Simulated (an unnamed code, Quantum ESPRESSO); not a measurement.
# STM maps of 1T-SnI2, 1 layer, part 3 of 3

Wanted: constant-height and constant-current maps of 1T-SnI2, 1 layer.

Quantum ESPRESSO 7.5; plane-wave DFT, PBE, GBRV ultrasoft pseudopotentials; geometry and cross-check by the unnamed code with PAW datasets.

So far. Step 2 (Geometry from the unnamed code): The relaxation lowers the energy by 1237 meV an atom. Step 4 (Potential by pp.x): The vacuum is flat to 0.1 meV/Å, so its level is well defined. Inside the slab the curve depends on the local part of the pseudopotentials; only the vacuum level has a meaning of its own.

### 7. Image for the window 0 to 1 eV

The input, ildos1.in:

```
&inputpp
  prefix = 'nscf'
  outdir = './out'
  filplot = 'ildos1.dat'
  plot_num = 10
  emin = -1.06
  emax = -0.06
/
```

Started as:

```
> OMP_NUM_THREADS=1 mpirun -n 2 pp.x -in ildos1.in > ildos1.out
```

This step gave:

| Item | Value |
| --- | --- |
| corrugation, 0 to 1 eV, current set at 3.5 Å | 0.1552 Å |
| decay constant κ of the states from 0 to 1 eV (the density falls as exp(−2κz)) | 0.8890 Å⁻¹ |

Window 0 to 1 eV. Planar mean of the window's density against height over the top atom:

```csv
height over the top atom (Å),planar mean of the window's density (e/Å³)
1.50,3.1e-5
1.70,2.3e-5
1.90,1.7e-5
2.10,1.2e-5
2.30,8.9e-6
2.50,6.5e-6
2.70,4.6e-6
2.90,3.3e-6
3.10,2.3e-6
3.30,1.6e-6
3.50,1.1e-6
3.70,7.8e-7
3.90,5.4e-7
4.10,3.7e-7
4.30,2.6e-7
4.50,1.8e-7
4.70,1.2e-7
4.90,8.3e-8
```

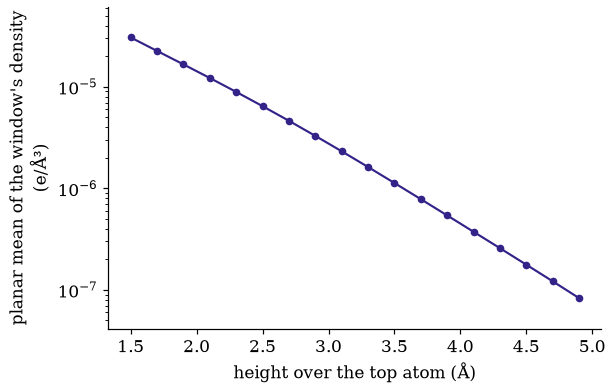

Planar mean of the window's density against height over the top atom.

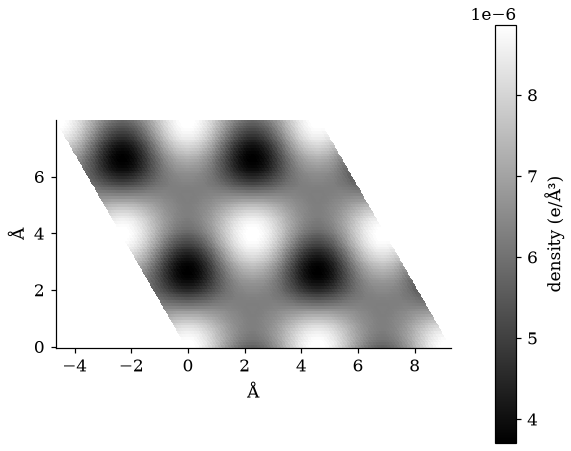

Density over a1 and a2. Window 0 to 1 eV about the Fermi level; constant height, 2.5 Å over the top atom. The cell is repeated, with its origin at the lower left corner.

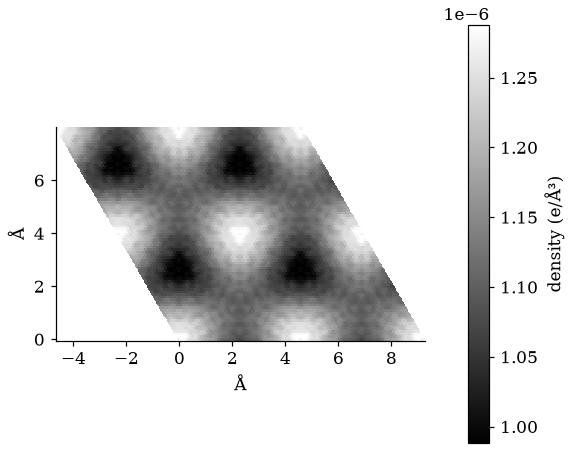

Density over a1 and a2. Window 0 to 1 eV about the Fermi level; constant height, 3.5 Å over the top atom. The cell is repeated, with its origin at the lower left corner.

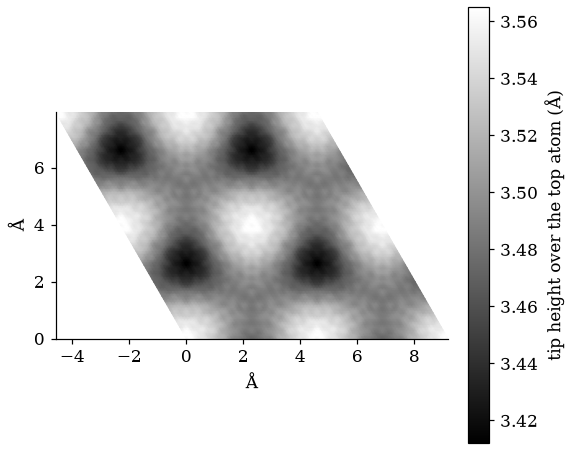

Tip height over the top atom over a1 and a2. Window 0 to 1 eV about the Fermi level; constant current, set by the mean density at 3.5 Å. The cell is repeated, with its origin at the lower left corner.

### 8. Image for the window -0.3 to 0 eV

The input, ildos2.in:

```
&inputpp
  prefix = 'nscf'
  outdir = './out'
  filplot = 'ildos2.dat'
  plot_num = 10
  emin = -1.36
  emax = -1.06
/
```

Started as:

```
> OMP_NUM_THREADS=1 mpirun -n 2 pp.x -in ildos2.in > ildos2.out
```

Window -0.3 to 0 eV. The planar mean of the window's density stays at 0 e/Å³ for height over the top atom from 1.5 to 4.9 Å.

The density is 0 e/Å³ all over the map of a1 and a2.

### 9. States from 0 to 2.2 eV

The input, ildos3.in:

```
&inputpp
  prefix = 'nscf'
  outdir = './out'
  filplot = 'ildos3.dat'
  plot_num = 10
  emin = -1.06
  emax = 1.14
/
```

Started as:

```
> OMP_NUM_THREADS=1 mpirun -n 2 pp.x -in ildos3.in > ildos3.out
```

Numbers from this step:

| Quantity | Value |
| --- | --- |
| corrugation, 0 to 2.2 eV, current set at 2.5 Å | 0.8495 Å |
| corrugation, 0 to 2.2 eV, current set at 3.5 Å | 0.4897 Å |
| decay constant κ of the states from 0 to 2.2 eV (the density falls as exp(−2κz)) | 0.9305 Å⁻¹ |

Window 0 to 2.2 eV. Table of planar mean of the window's density by height over the top atom:

```csv
height over the top atom (Å),planar mean of the window's density (e/Å³)
1.50,0.00537
1.70,0.00390
1.90,0.00280
2.10,0.00199
2.30,0.00141
2.50,9.9e-4
2.70,6.9e-4
2.90,4.8e-4
3.10,3.3e-4
3.30,2.3e-4
3.50,1.6e-4
3.70,1.1e-4
3.90,7.4e-5
4.10,5.1e-5
4.30,3.5e-5
4.50,2.4e-5
4.70,1.7e-5
4.90,1.2e-5
```

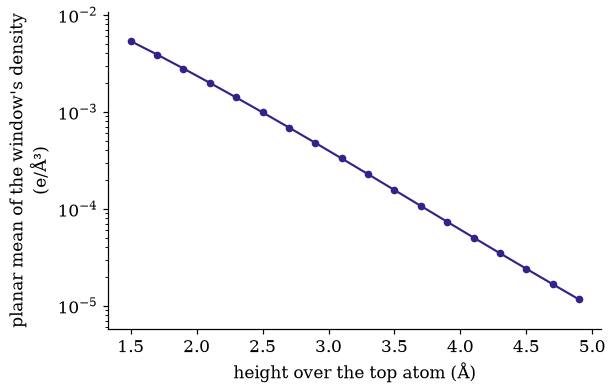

Planar mean of the window's density against height over the top atom.

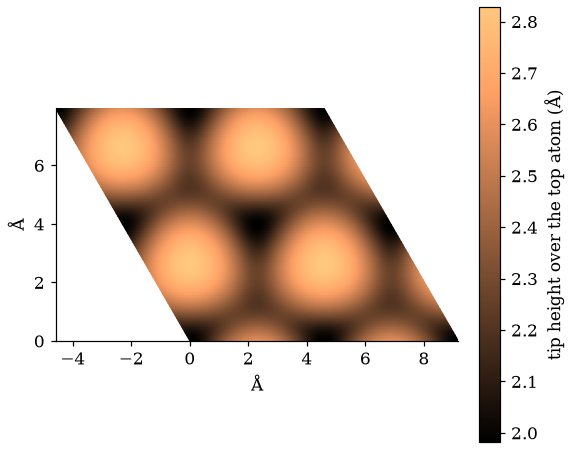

Tip height over the top atom over a1 and a2. Window 0 to 2.2 eV about the Fermi level; constant current, set by the mean density at 2.5 Å. The cell is repeated, with its origin at the lower left corner.

### 10. The same in the unnamed code

As a check, the same structure is run in the unnamed code.

Level of this step: plane-wave DFT, PBE, unnamed-code PAW (unnamed code).

The input, input.yaml:

```yaml
crystal:
  lattice:
    - [4.59, 0.0, 0.0]
    - [-2.295, 3.9750566034, 0.0]
    - [0.0, 0.0, 17.788854382]
  atoms:
    - { symbol: I, position: [0.6666666667, 0.3333333333, 0.3964154352] }
    - { symbol: Sn, position: [0.0, 0.0, 0.5] }
    - { symbol: I, position: [0.3333333333, 0.6666666667, 0.6035845648] }
kpoints:
  mp_grid: { grid: [18, 18, 1] }
hamiltonian:
  xc: pbe
scf:
  occupations: { method: fermi_dirac, width: 0.05 }
  convergence: { dr2_threshold: 1.0e-08 }
output:
  band_densities:
    - { e_range: [-1.0, 0.0] }
    - { e_range: [0.0, 1.0] }
    - { e_range: [-0.3, 0.0] }
    - { e_range: [0.0, 2.2] }
  write_potential: true
  write_density: true
  volumetric_format: npy
```

Started as:

```
> dft run input.yaml --threads 2 --pin off --max-ram 4096MiB --backend cpu --events-out ev --progress --plain --runs-dir out
```

Numbers of over 12 decimals in the logs are rounded to 6 here.

The log of the run:

```text
[...]
Crystal: 3 atoms, lattice volume = 324.567 Å³
Basis set: ecut = 420 eV, 6365 PW (Γ)
Bands: 29, of which v1, the nominal top of the filled ones, is band 24 counted from 1 (23 counted from 0)
Symmetry: 12 space group operations
[...]
k-points: 37 of 324
[...]
SCF iter   1: F=—  HF=-21051.620964 eV  |F-HF|=—  |Δ(HF+E_count)|=         —  Δρ=7.37e-4  dr2=5.98e-3  ethr=1.77e-3  ⟨swp⟩=9.6  Hψ=5822  notcnv=0
[...]
SCF iter   7: F=-21051.620833 eV  HF=-21051.620833 eV  |F-HF|=6.62e-9  |Δ(HF+E_count)|=   2.44e-7  Δρ=9.66e-7  dr2=3.96e-9  ethr=2.08e-11  ⟨swp⟩=10.9  Hψ=4133  notcnv=0
SCF 1 converged in 7 iterations: F = -21051.620833 eV  dr2 = 3.96e-9
[...]
NSCF: frozen V_eff on 11 k-points
[...]
SCF converged after 7 iterations
Free energy (F): -21051.620833 eV
[...]
Internal energy: -21051.620833 eV  (E = F + TS)
E sigma→0 (E₀):  -21051.620833 eV
Fermi energy:    -0.725682 eV
[...]
--- Band table (eV; the first three rows and the last of 37) ---
  k-point 0: bands = [... 20 lower, -2.9720, -2.7968, -2.7968, -2.2243, 0.2121, 1.0822, 1.0822, 3.5441, ... 1 higher]
  k-point 1: bands = [... 20 lower, -3.0306, -2.8605, -2.7725, -2.1189, 0.3129, 1.0643, 1.1140, 3.5987, ... 1 higher]
  k-point 2: bands = [... 20 lower, -3.1535, -3.0311, -2.7463, -1.9523, 0.5344, 1.0768, 1.2018, 3.7370, ... 1 higher]
  k-point 36: bands = [... 20 lower, -4.3223, -3.0810, -3.0810, -1.9310, 1.7056, 1.7056, 2.1732, 4.9585, ... 1 higher]
--- Band densities, each state counted as filled ---
  window                                       electrons  max residual (eV)  cut levels
  e_range: [-1, 0]                              0.000000                  -           0
  e_range: [0, 1]                               0.006173             4.2e-4           0
  e_range: [-0.3, 0]                            0.000000                  -           0
  e_range: [0, 2.2]                             2.407407             3.5e-4           0
```

Run time: 29 s. Hardware: 2 threads; peak memory 0.73 GiB; 57 s of CPU time.

Read from the output:

| Quantity | Value |
| --- | --- |
| free energy | -21051.6208 eV |
| Fermi energy | -0.7257 eV |
| gap by band count | 2.045 eV |
| corrugation, 0 to 1 eV, current set at 3.5 Å | 0.1440 Å |
| decay constant κ of the states from 0 to 1 eV (the density falls as exp(−2κz)) | 0.9705 Å⁻¹ |
| apparent barrier height (κ/0.512)², 0 to 1 eV | 3.588 eV |
| corrugation, 0 to 2.2 eV, current set at 2.5 Å | 0.7200 Å |
| corrugation, 0 to 2.2 eV, current set at 3.5 Å | 0.4258 Å |
| decay constant κ of the states from 0 to 2.2 eV (the density falls as exp(−2κz)) | 0.9639 Å⁻¹ |
| apparent barrier height (κ/0.512)², 0 to 2.2 eV | 3.540 eV |

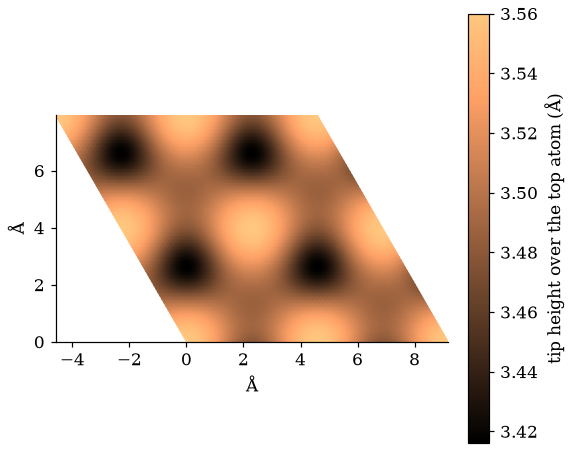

Tip height over the top atom over a1 and a2. Window 0 to 1 eV about the Fermi level; constant current, set by the mean density at 3.5 Å. The cell is repeated, with its origin at the lower left corner.

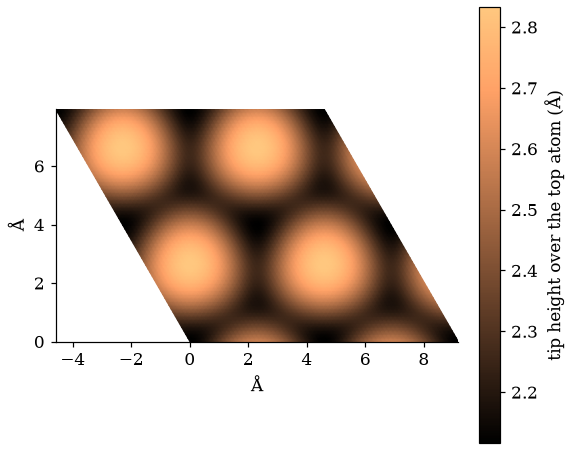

Tip height over the top atom over a1 and a2. Window 0 to 2.2 eV about the Fermi level; constant current, set by the mean density at 2.5 Å. The cell is repeated, with its origin at the lower left corner.

### 11. Self-consistent run, with degauss = 0.005

How much does a setting matter? One run is repeated with a change.

Level of this step: plane-wave DFT, PBE, GBRV ultrasoft pseudopotentials (Quantum ESPRESSO 7.5).

The input, scf.w0.in:

```
&control
  prefix = 'scf.w0'
  outdir = './out'
  pseudo_dir = './pseudo'
  calculation = 'scf'
  tprnfor = .true.
/
&system
  ibrav = 0
  nat = 3
  ntyp = 2
  ecutwfc = 40
  ecutrho = 200
  occupations = 'smearing'
  smearing = 'gaussian'
  degauss = 0.005
/
&electrons
  conv_thr = 1e-07
  mixing_beta = 0.4
  electron_maxstep = 120
  mixing_mode = 'local-TF'
/
ATOMIC_SPECIES
  I   126.9045  i_pbe_v1.uspp.F.UPF
  Sn  118.7100  sn_pbe_v1.4.uspp.F.UPF
CELL_PARAMETERS angstrom
  4.59000000001699 0.00000000000000 0.00000000000000
  -2.29500000000849 3.97505660338529 0.00000000000000
  0.00000000000000 0.00000000000000 17.78885438200000
ATOMIC_POSITIONS crystal
  I   0.666666666667 0.333333333333 0.396415435237
  Sn  0.000000000000 0.000000000000 0.500000000000
  I   0.333333333333 0.666666666667 0.603584564763
K_POINTS automatic
  6 6 1 0 0 0
```

Started as:

```
> OMP_NUM_THREADS=1 mpirun -n 2 pw.x -nk 2 -in scf.w0.in > scf.w0.out
```

The log of the run:

```text
[banner, memory and clock lines left out]
Program PWSCF v.7.5 starts
[citation notice left out]

[...]
Message from routine setup:
[...]
bravais-lattice index     =            0
     lattice parameter (alat)  =       8.6738  a.u.
     unit-cell volume          =    2190.2848 (a.u.)^3
     number of atoms/cell      =            3
     number of atomic types    =            2
     number of electrons       =        28.00
     number of Kohn-Sham states=           18
     kinetic-energy cutoff     =      40.0000  Ry
     charge density cutoff     =     200.0000  Ry
     scf convergence threshold =      1.0E-07
     mixing beta               =       0.4000
     number of iterations used =            8  local-TF  mixing
     Exchange-correlation=  SLA  PW   PBX  PBC
                           (   1   4   3   4   0   0   0)

[...]
PseudoPot. # 1 for I  read from file:
     ./pseudo/i_pbe_v1.uspp.F.UPF
     Pseudo is Ultrasoft + core correction, Zval =  7.0
     Generated by new atomic code, or converted to UPF format
     Using radial grid of  893 points,  6 beta functions with:
                l(1) =   0
                l(2) =   0
                l(3) =   1
                l(4) =   1
                l(5) =   2
                l(6) =   2
     Q(r) pseudized with  8 coefficients,  rinner =    1.500   1.500   1.500
                                                       1.500   1.500

     PseudoPot. # 2 for Sn read from file:
     ./pseudo/sn_pbe_v1.4.uspp.F.UPF
     Pseudo is Ultrasoft + core correction, Zval = 14.0
     Generated by new atomic code, or converted to UPF format
     Using radial grid of  891 points,  6 beta functions with:
                l(1) =   0
                l(2) =   0
                l(3) =   1
                l(4) =   1
                l(5) =   2
                l(6) =   2
     Q(r) pseudized with  8 coefficients,  rinner =    1.350   1.350   1.350
                                                       1.350   1.350

     atomic species   valence    mass     pseudopotential
     I                 7.00   126.90450     I ( 1.00)
     Sn               14.00   118.71000     Sn( 1.00)

     12 Sym. Ops., with inversion, found

[...]
number of k points=     7  Gaussian smearing, width (Ry)=  0.0050
[...]
Dense  grid:   104785 G-vectors     FFT dimensions: (  40,  40, 160)

     Smooth grid:    74793 G-vectors     FFT dimensions: (  36,  36, 135)

     Check: negative core charge=   -0.000002

     Initial potential from superposition of free atoms

     starting charge      26.9997, renormalised to      28.0000

     negative rho (up, down):  1.968E-04 0.000E+00
     Starting wfcs are   17 randomized atomic wfcs +    1 random wfcs

     Self-consistent Calculation

     iteration #  1     ecut=    40.00 Ry     beta= 0.40
     Davidson diagonalization with overlap
     ethr =  1.00E-02,  avg # of iterations =  5.7

     Threshold (ethr) on eigenvalues was too large:
     Diagonalizing with lowered threshold

     Davidson diagonalization with overlap
     ethr =  9.96E-04,  avg # of iterations =  1.6

     negative rho (up, down):  2.067E-05 0.000E+00

     total energy              =    -290.72842610 Ry
     estimated scf accuracy    <       0.30711369 Ry

     iteration #  2     ecut=    40.00 Ry     beta= 0.40
[...]
negative rho (up, down):  2.413E-06 0.000E+00

[...]
total energy              =    -290.61440596 Ry
     estimated scf accuracy    <       0.17578665 Ry

     iteration #  3     ecut=    40.00 Ry     beta= 0.40
[...]
negative rho (up, down):  1.130E-07 0.000E+00

[...]
total energy              =    -290.65718005 Ry
     estimated scf accuracy    <       0.00870771 Ry

     iteration #  4     ecut=    40.00 Ry     beta= 0.40
[...]
negative rho (up, down):  2.164E-08 0.000E+00

[...]
total energy              =    -290.65722290 Ry
     estimated scf accuracy    <       0.00195626 Ry

     iteration #  5     ecut=    40.00 Ry     beta= 0.40
[...]
negative rho (up, down):  1.757E-07 0.000E+00

[...]
total energy              =    -290.65725589 Ry
     estimated scf accuracy    <       0.00040511 Ry

     iteration #  6     ecut=    40.00 Ry     beta= 0.40
[...]
negative rho (up, down):  1.861E-06 0.000E+00

[...]
total energy              =    -290.65723882 Ry
     estimated scf accuracy    <       0.00057326 Ry

     iteration #  7     ecut=    40.00 Ry     beta= 0.40
[...]
negative rho (up, down):  1.819E-06 0.000E+00

[...]
total energy              =    -290.65740202 Ry
     estimated scf accuracy    <       0.00001022 Ry

     iteration #  8     ecut=    40.00 Ry     beta= 0.40
[...]
negative rho (up, down):  2.637E-05 0.000E+00

[...]
total energy              =    -290.65740253 Ry
     estimated scf accuracy    <       0.00000307 Ry

     iteration #  9     ecut=    40.00 Ry     beta= 0.40
[...]
negative rho (up, down):  4.024E-05 0.000E+00

[...]
total energy              =    -290.65740278 Ry
     estimated scf accuracy    <       0.00000070 Ry

     iteration # 10     ecut=    40.00 Ry     beta= 0.40
[...]
negative rho (up, down):  6.482E-05 0.000E+00

[...]
total energy              =    -290.65740286 Ry
     estimated scf accuracy    <       0.00000018 Ry

     iteration # 11     ecut=    40.00 Ry     beta= 0.40
[...]
negative rho (up, down):  6.791E-05 0.000E+00

[...]
End of self-consistent calculation

          k = 0.0000 0.0000 0.0000 (  9325 PWs)   bands (ev):

   -23.1630 -23.1608 -23.1608 -23.1591 -23.1591 -14.3448 -13.9344  -8.0378
    -3.6736  -3.4846  -3.4846  -3.3089  -3.3089  -2.7420  -0.3065   0.5641
     0.5641   2.8695

          k = 0.0000 0.1925 0.0000 (  9375 PWs)   bands (ev):

   -23.1627 -23.1619 -23.1604 -23.1593 -23.1584 -14.2514 -13.8875  -8.1226
    -4.3168  -3.8352  -3.8115  -3.6004  -3.2555  -2.3802   0.1771   0.7442
     0.8071   3.2042

[...]
the Fermi energy is    -1.2169 ev

!    total energy              =    -290.65740290 Ry
     estimated scf accuracy    <       0.00000002 Ry
     smearing contrib. (-TS)   =      -0.00000000 Ry
     internal energy E=F+TS    =    -290.65740290 Ry

     The total energy is F=E-TS. E is the sum of the following terms:
     one-electron contribution =    -524.53574248 Ry
     hartree contribution      =     269.64727234 Ry
     xc contribution           =    -139.67468370 Ry
     ewald contribution        =     103.90575094 Ry

     convergence has been achieved in  11 iterations

     negative rho (up, down):  6.791E-05 0.000E+00

     Forces acting on atoms (cartesian axes, Ry/au):

     atom    1 type  1   force =     0.00000000    0.00000000    0.00073566
     atom    2 type  2   force =     0.00000000   -0.00000000    0.00000000
     atom    3 type  1   force =     0.00000000    0.00000000   -0.00073566

     Total force =     0.001040     Total SCF correction =     0.000121
     SCF correction compared to forces is large: reduce conv_thr to get better values

[...]
```

Beside the run it was changed from:

```csv
quantity,this run,unchanged run,difference
free energy (eV),-3954.595,-3954.595,0
SCF iterations,11,11,
```

The free energy moves by +0 meV an atom.

### 12. What came out

```yaml
corrugation_0_to_1_ev_current_set_at_3p5_a: 0.16 Å
corrugation_0_to_2p2_ev_current_set_at_2p5_a: 0.85 Å
corrugation_0_to_2p2_ev_current_set_at_3p5_a: 0.49 Å
```

In words: The largest range of heights, 0.85 Å, belongs to the window 0 to 2.2 eV. The window from -1 to 0 eV holds almost no states: it lies in the gap. For empty states (0 to 1 eV) the brightest point lies 2.7 Å, in the plane, from a top I atom, and the map's contrast (largest over least) is 2.4. Corrugations from the two codes differ by at most 0.13 Å; the cause was not traced. The images are Tersoff-Hamann maps for an s-wave tip at heights below those of a real microscope, with no tip-induced band bending. The Fermi level lies inside the gap, where the smearing puts it; windows count from there. Spin-orbit coupling is left out; depending on the atoms that carry the levels of interest, it can split and shift them by tens to hundreds of meV.

[Logs are printed without paths, hosts, clocks, repeated set-up lines and the standing remarks that a program may print on its own settings, such as how far it seeks lower states.]

[Hosts, paths, dates, database ids (printed as entryN), source tags and the programs' standing remarks are cut or masked in the printed files.]

[Maps of the electrostatic potential energy from the unnamed code leave out the sawtooth potential of an applied field or a dipole correction, so their vacuum need not be flat; planar profiles and work functions include it.]
